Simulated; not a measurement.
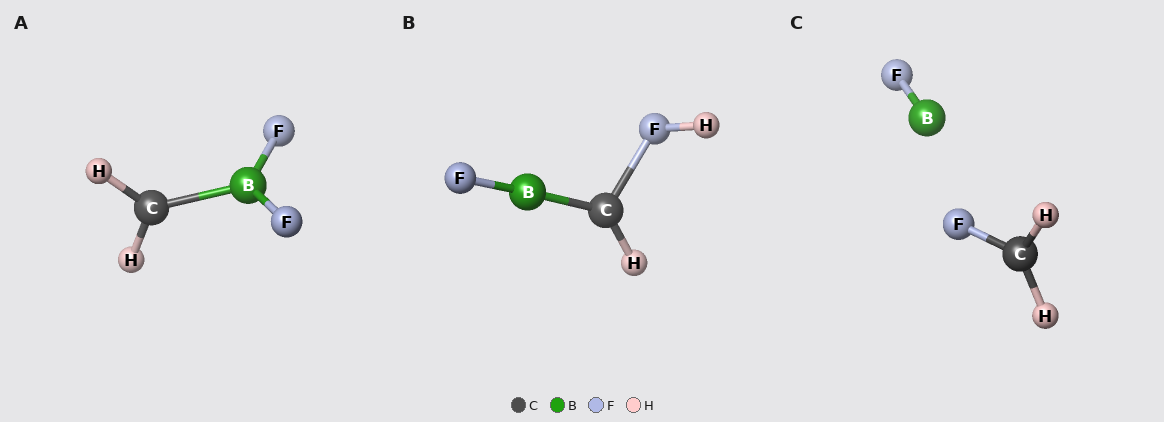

3 stationary structures of one formula. The species has charge +1 and is a spin singlet. Geometries: PBE-D4/def2-SVP. Electronic energies: PBE-D4/def2-SVP, without zero-point energy. No frequency run is at hand to confirm each as a minimum.

Question: Rank them by energy, lowest first.

Answer: A is lowest (Cs); B lies 276.8 kJ/mol above it (C1), C lies 321.8 kJ/mol above it.

Run times: 3 timed runs behind this (inputs of 6 atoms) took 20 to 31 s of wall time each, on 2 threads of Arm Neoverse V1. The hosts were shared, so the times are rough. The program was a development build.
